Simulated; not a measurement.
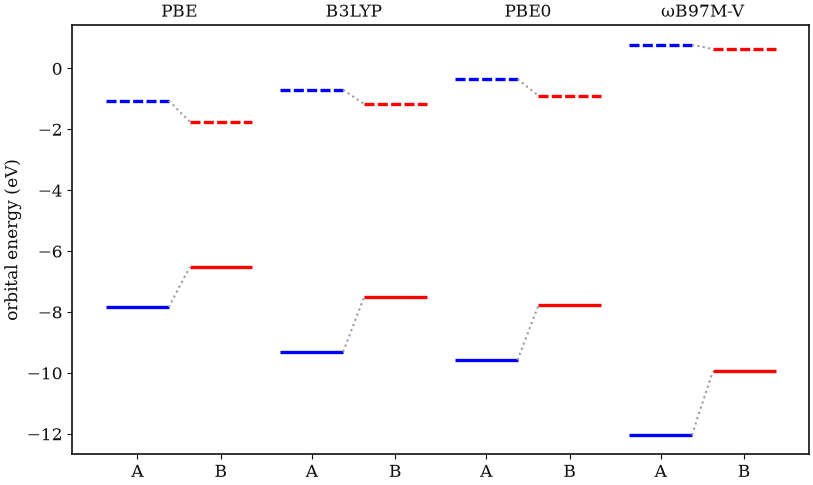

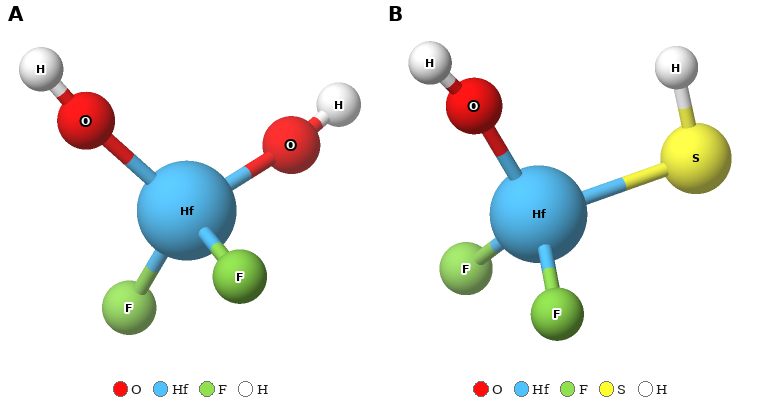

One change: A, HfH₂O₂F₂ (SMILES [OH][Hf]([OH])([F])[F]), becomes B, HfH₂SOF₂ (SMILES [OH][Hf]([F])([F])[SH]). OH on Hf is replaced by SH. HOMO (solid) and LUMO (dashed) computed in def2-TZVPP at PBE0-D4/def2-TZVP geometries, both minima by their frequencies, gas phase. Empty levels above zero depend strongly on the basis.

**What does the change do to HOMO and LUMO?**

PBE: the HOMO rises by 1.31 eV, the LUMO falls by 0.69 eV, and the separation goes from 6.78 to 4.78 eV. B3LYP: the HOMO rises by 1.79 eV, the LUMO falls by 0.47 eV, and the separation goes from 8.60 to 6.35 eV. PBE0: the HOMO rises by 1.80 eV, the LUMO falls by 0.54 eV, and the separation goes from 9.23 to 6.88 eV. ωB97M-V: the HOMO rises by 2.09 eV, the LUMO falls by 0.14 eV, and the separation goes from 12.81 to 10.58 eV.

**Do the functionals agree on the effect?**

They agree on the direction for both levels; the HOMO shift lies between 1.31 and 2.09 eV and the LUMO shift between −0.69 and −0.14 eV, while the separations themselves differ by up to 6.0 eV between functionals.

Known limits of this run: core potentials past krypton; spin-orbit coupling is left out, and with Hf it can shift these values.
